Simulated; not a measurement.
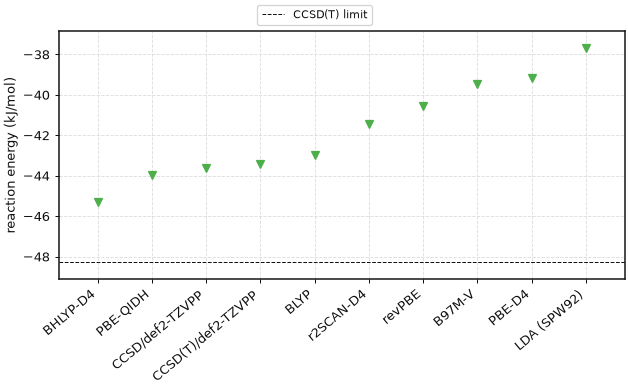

Electronic reaction energy of GeH₄SeO ([OH][GeH2][SeH]) + InH₂Cl ([Cl][InH2]) → InH₂SeCl ([Cl][InH][SeH]) + GeH₄O ([OH][GeH3]) (SMILES in brackets) at several levels (functionals in def2-TZVPP unless a basis is named), isolated molecules at PBE0-D4 triple-zeta geometries, minima by their frequencies, no zero-point or thermal terms. The line is frozen-core CCSD(T) at the basis limit (MP2 extrapolated from triple and quadruple zeta, plus CCSD(T) less MP2 in a smaller set). PBE-QIDH holds a correlation term that converges slowly with the basis, so part of the distance to the limit is basis error. No dispersion term is added to PBE-QIDH, BLYP and revPBE. The distance of CCSD/def2-TZVPP and CCSD(T)/def2-TZVPP to the limit includes basis error. Core potentials past Kr. The limit lies 4.8 kJ/mol from CCSD(T)/def2-TZVPP, so the line itself is uncertain by a part of that.

### Which level comes closest to the line (CCSD(T) limit), and which misses most?

Closest BHLYP-D4 (−45.3 kJ/mol), against −48.3 kJ/mol; farthest LDA (SPW92) (−37.7 kJ/mol).

### Give the values.

```csv
level,kJ/mol,less CCSD(T) limit
BHLYP-D4,−45.3,3.0
PBE-QIDH,−44.0,4.3
CCSD/def2-TZVPP,−43.6,4.7
CCSD(T)/def2-TZVPP,−43.4,4.8
BLYP,−43.0,5.3
r2SCAN-D4,−41.4,6.8
revPBE,−40.6,7.7
B97M-V,−39.5,8.8
PBE-D4,−39.2,9.1
LDA (SPW92),−37.7,10.6
CCSD(T) limit,−48.3,0.0
```

Known limits of this run: no scalar relativity up to krypton; outer-core shells are correlated without core-valence functions, which makes the correlated values less sure; spin-orbit coupling is left out, and with In it can shift these values.
